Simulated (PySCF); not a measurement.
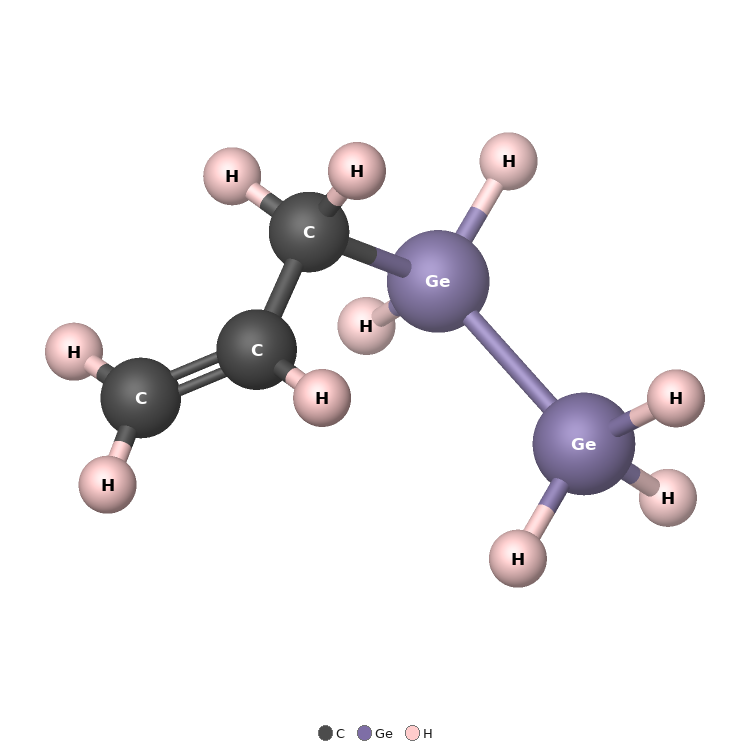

Ball-and-stick drawing of a structure. Multiple sticks mark multiple bonds (one Kekulé form).

Computed geometry: GFN2-xTB optimisation. No frequency run is at hand to confirm it as a minimum.

Describe the molecule.

Formula C₃H₁₀Ge₂. SMILES: `C=C[CH2][GeH2][GeH3]`. Among its groups: alkene. This geometry has C1 symmetry. Coordination: 2 C trigonal planar; 1 C tetrahedral; 2 Ge tetrahedral.

More results for the same structure follow; atom numbers are the same in all pictures, views and colours differ.

## Geometry

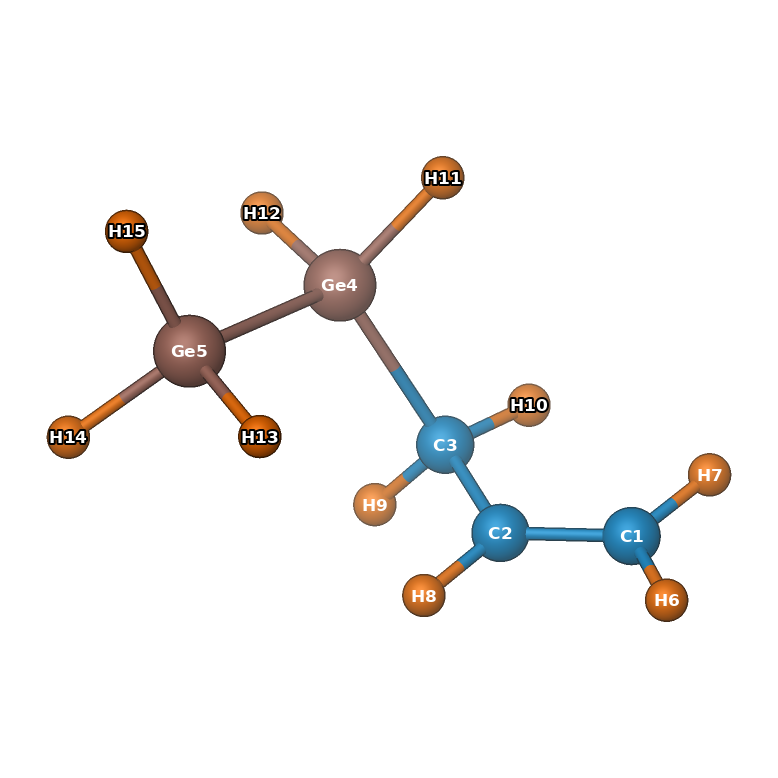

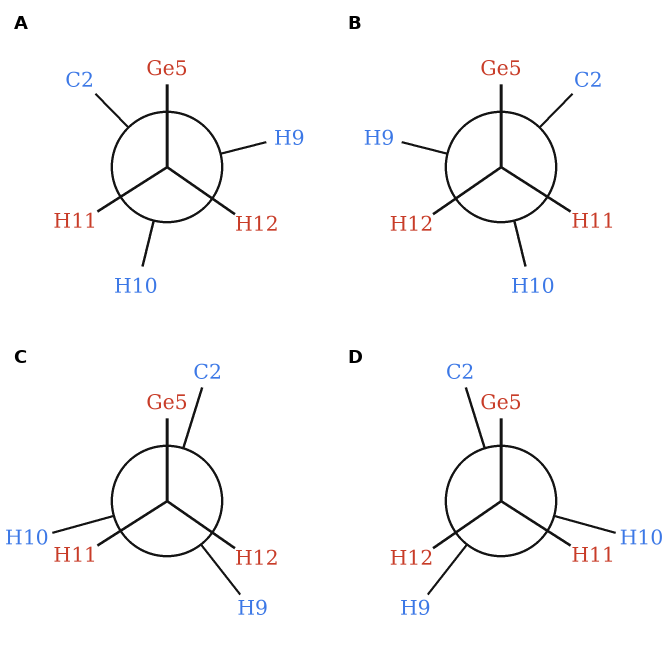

Atoms fade into the background with distance from the viewer. Bonds that would overlap in a projection are set slightly apart. No frequency run is at hand to confirm it as a minimum.

Which Newman projection shows the view along Ge4–C3, with Ge4 in front?

A. The torsion angle Ge5–Ge4–C3–C2 is −44°, synclinal (gauche).

## Electronic properties

No frequency run is at hand to confirm it as a minimum. Method: PBE0/pcSseg-1, gas phase (PySCF 2.14.0).

Predict the main results.

- dipole moment: 0.56 D
- HOMO energy (Kohn–Sham orbital): −7.18 eV
- LUMO energy (Kohn–Sham orbital): 0.13 eV
- HOMO–LUMO gap: 7.32 eV

## NMR shielding

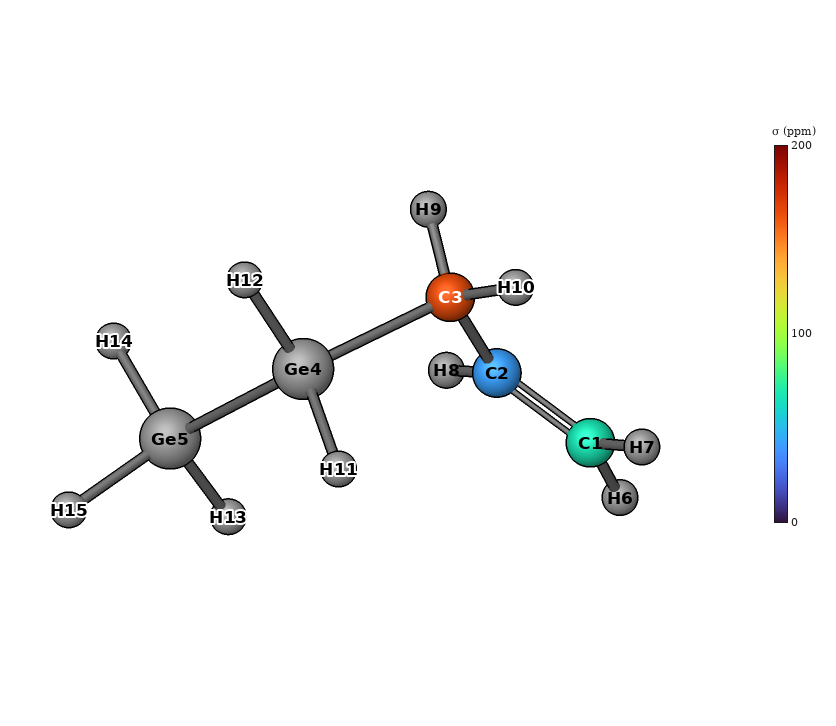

Atoms are coloured by their isotropic NMR shieldings (C only, the others grey). No frequency run is at hand to confirm it as a minimum. Properties computed with GIAO PBE0/pcSseg-1 NMR shielding, non-relativistic, gas phase (PySCF 2.14.0).

List the isotropic NMR shieldings of the C atoms.

```
atom  σ (ppm)
  C1     67.5
  C2     42.0
  C3    164.1
```

## Charges

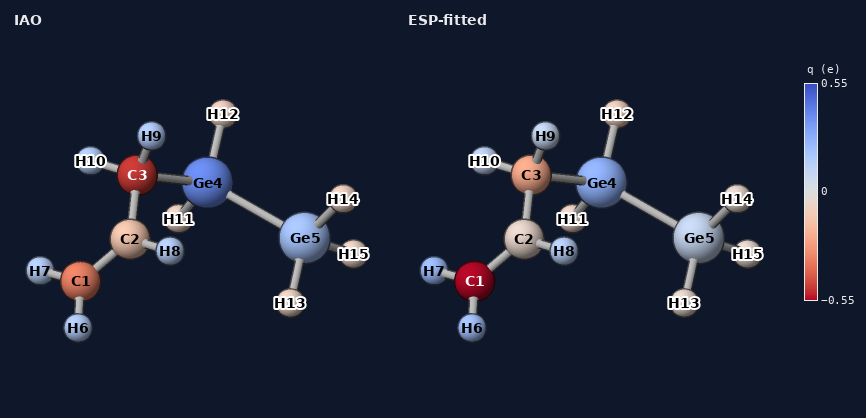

Atomic charges of one calculation by 2 schemes, on one colour scale. No frequency run is at hand to confirm it as a minimum. Method: PBE0/pcSseg-1 (PySCF 2.14.0).

Which scheme gives the most polar picture (largest mean size of the charges)?

The IAO charges are the largest in size here.

On which atom do the schemes disagree most?

On C3 (from −0.48 to −0.22 e).

List the charges (e), one line for each set of equivalent atoms.

| atom | IAO | ESP-fitted |
| --- | --- | --- |
| C1 | −0.33 | −0.54 |
| C2 | −0.13 | −0.05 |
| C3 | −0.48 | −0.22 |
| Ge4 | 0.38 | 0.26 |
| Ge5 | 0.19 | 0.09 |
| H6 | 0.15 | 0.20 |
| H7 | 0.14 | 0.22 |
| H8 | 0.14 | 0.13 |
| H9 | 0.16 | 0.09 |
| H10 | 0.15 | 0.12 |
| H11 | −0.08 | −0.06 |
| H12 | −0.08 | −0.09 |
| H13 | −0.07 | −0.04 |
| H14 | −0.07 | −0.05 |
| H15 | −0.07 | −0.04 |

The geometry is semi-empirical. Around Ge such bond lengths and angles can be off by a tenth of an ångström or more and by several degrees, and values that hang on the shape move with them.

The PBE0/pcSseg-1 NMR shielding run behind this (15 atoms in its input) took 26 s of wall time on one thread (processor not recorded).
